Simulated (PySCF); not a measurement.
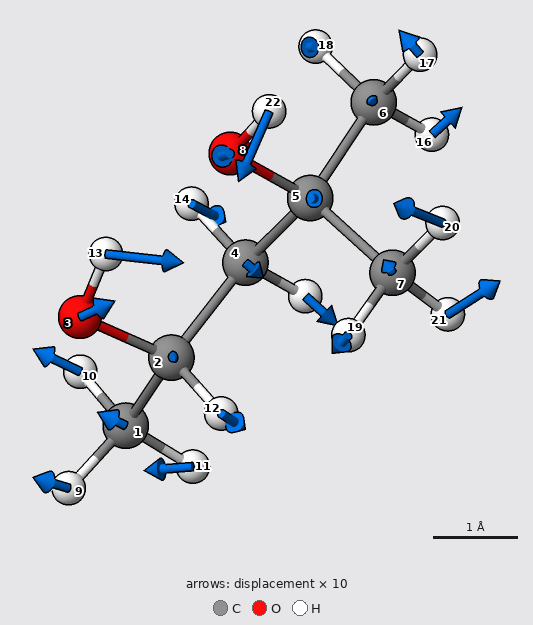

This is a relaxation of C₆H₁₄O₂. The starting structure is drawn; blue arrows show the displacements, magnified 10 times. The two geometries are superimposed by the best rigid fit.

The picture is a ball-and-stick view, seen from a free direction.

The start comes from GFN2-xTB.

The calculation used PBE0-D3(BJ)/def2-SVP geometry optimisation, gas phase (PySCF 2.14.0, density-fitted response routines). 

**Describe the change and its energy.**

The atom that moves furthest after the best rigid fit is an H atom (0.10 Å). Largest moves by element: H 0.10 Å, O 0.05 Å, C 0.04 Å. Near-neighbour distances that change, for instance: C–H 1.089 → 1.102 Å, C–C 1.527 → 1.517 Å, C–H 1.104 → 1.113 Å, C–C 1.536 → 1.529 Å. Over 8 geometry steps the energy falls by 5.88 kJ/mol. Largest force component: 0.88 eV/Å at the start, 0.011 eV/Å at the end. The run took roughly 110 core-seconds on a shared host.
